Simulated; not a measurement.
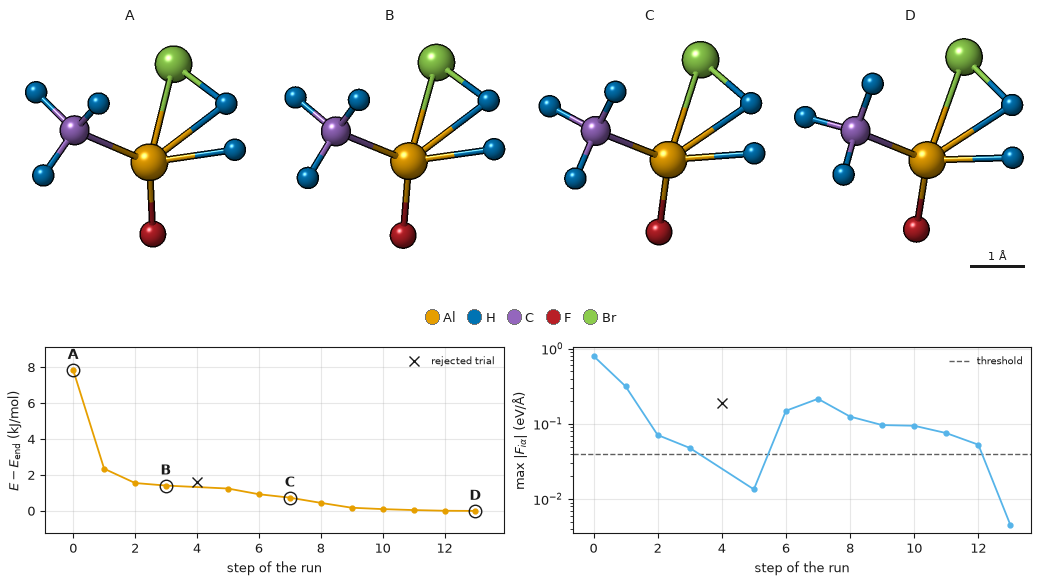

Frames of a constrained relaxation of CH5AlBrF, marked on the history of the run. Style: ball-and-stick. Shown from a free direction.

The reaction that was planned forms Al1–Br6, H2–H5 and breaks Al1–H2, H5–Br6 (atoms numbered from 1 in input order).

Computed with an electronic-structure code, RKS PBE0-D4/def2-SVP.

Input file:
```yaml
crystal:
  periodic: [false, false, false]
  atoms:
    - {symbol: Al, position_ang: [-0.545200, 0.265600, -0.347100]}
    - {symbol: H, position_ang: [0.189400, 0.839900, -1.734000]}
    - {symbol: C, position_ang: [0.330500, -1.228500, 0.590400]}
    - {symbol: F, position_ang: [-2.145800, 0.560200, -0.607400]}
    - {symbol: H, position_ang: [0.372100, 1.815100, -0.876100]}
    - {symbol: Br, position_ang: [0.239700, 2.388800, 0.649800]}
    - {symbol: H, position_ang: [1.280000, -1.480300, 0.108200]}
    - {symbol: H, position_ang: [0.564000, -1.026700, 1.641800]}
    - {symbol: H, position_ang: [-0.284800, -2.134100, 0.574400]}
basis:
  gaussian: {orbitals: def2-SVP}
hamiltonian: {xc: pbe0, dispersion: d4}
relax: {f_tol: 0.04, max_steps: 150, escape_saddle: false, constraints: [{distance: [0, 5]}, {distance: [1, 4]}, {distance: [0, 1]}, {distance: [4, 5]}]}
```

Run as
```bash
dft run in.yaml --threads 4 --pin off --events-out ev --progress --plain --max-ram 9574MiB
```

Question: What happens along the run?

Answer: H8 moves most after the best rigid fit: 0.52 Å. By element the largest moves are H 0.52 Å, F 0.35 Å, Br 0.29 Å, Al 0.07 Å, C 0.03 Å. Among the contacts that change: Al1–H5 1.877 → 1.920 Å, Al1–C3 1.969 → 1.934 Å, Al1–F4 1.648 → 1.671 Å, C3–H7 1.094 → 1.101 Å. Bond angles that change, for instance: F4–Al1–H5 106.4° → 113.3°, C3–Al1–F4 130.0° → 123.2°, H2–Al1–F4 103.6° → 109.0°. Among other motions, groups turn about Al1–C3 by about 35°. Over 12 accepted moves (13 points after the start) the energy falls by 7.85 kJ/mol. The largest force component left free by the constraints goes from 0.8 to 0.0045 eV/Å. The line search rejected the trial step at point 4 of the run, counted from 0. The forces were under the threshold at step 5 (counted from 0), but the run went on from there. From step 0 to 3: F4 moves most (0.18 Å), energy −6.44 kJ/mol. From step 3 to 7: H8 moves most (0.20 Å), energy −0.67 kJ/mol. From step 7 to 13: H atoms move most (0.23 Å), energy −0.74 kJ/mol.

```tsv
step	E − E(0), kJ/mol	largest force component, eV/Å	note
0	0.00	0.8024	
1	-5.50	0.3162	
2	-6.30	0.0713	
3	-6.44	0.0480	
4	-6.23	0.1873	rejected
5	-6.60	0.0135	
6	-6.92	0.1496	
7	-7.11	0.2157	
8	-7.40	0.1252	
9	-7.67	0.0966	
10	-7.75	0.0946	
11	-7.80	0.0755	
12	-7.84	0.0530	
13	-7.85	0.0045
```

Time and hardware: the PBE0-D4/def2-SVP run behind this (9 atoms in its input) needed 23 s (wall time) on 4 threads of Arm Neoverse V2. The host was shared, so the time is rough. The program was a development build.
